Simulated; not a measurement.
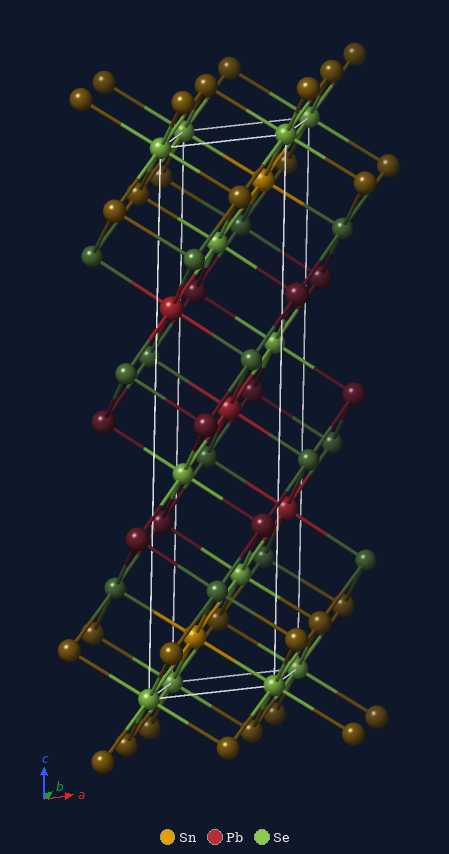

This ball-and-stick model is shown slightly off an axis. Thin lines show the cell (the run's own, in a reduced setting), with boundary atoms drawn in all their periodic places. The bonded neighbours beyond the faces are included, in fainter colours.

```
CELL_PARAMETERS angstrom
-2.17657 3.76993 0.00000
-4.35314 0.00000 0.00000
-2.17657 1.25664 17.78300
ATOMIC_POSITIONS crystal
Sn 0.30104 0.30104 0.09688
Sn 0.69896 0.69896 0.90312
Pb 0.90134 0.90134 0.29599
Pb 0.09866 0.09866 0.70401
Pb 0.50000 0.50000 0.50000
Se 0.60226 0.60226 0.19321
Se 0.00000 0.00000 0.00000
Se 0.39774 0.39774 0.80679
Se 0.79931 0.79931 0.60208
Se 0.20069 0.20069 0.39792
```

Run with DFT r2SCAN, scalar-relativistic, plane waves, PAW and these settings: an energy cutoff of 500 eV, k-points about 0.14 Å⁻¹ apart, Gaussian smearing of 0.1 eV, no spin polarisation.

State the Bader charges by element.

Answer. Sn +0.94 e; Pb +0.95 e; Se -0.95 e.

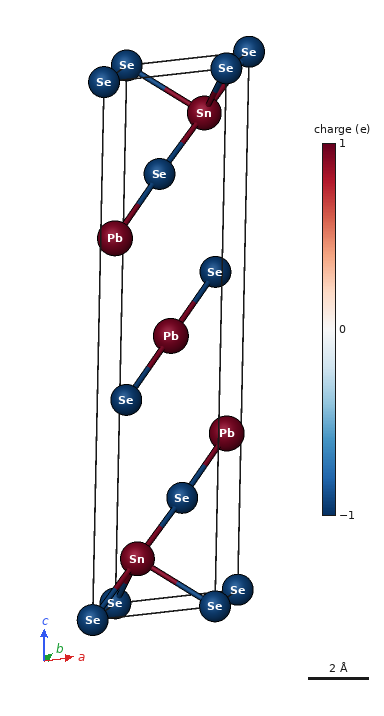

The atoms coloured by those charges.

It goes back to a structure type filled with these elements by a generator (whether the compound takes this form wasn't checked). Earlier steps of the study, as a rule a relaxation of our own, may have changed the cell and positions, so they can lie some per cent off the listed ones. A calculation with the program used it as input.

Run time: the r2SCAN single point behind this (10 atoms in its input) took 16 min on 4 threads of Intel Xeon at 2.5 GHz (Skylake/Cascade Lake), with a peak memory of 7.8 GiB. Launch command: `dft run input.yaml --threads 4 --pin off --max-ram 8192MiB --backend cpu --events-out ev --progress --plain --runs-dir out`. The host was shared, and the program was a development build.
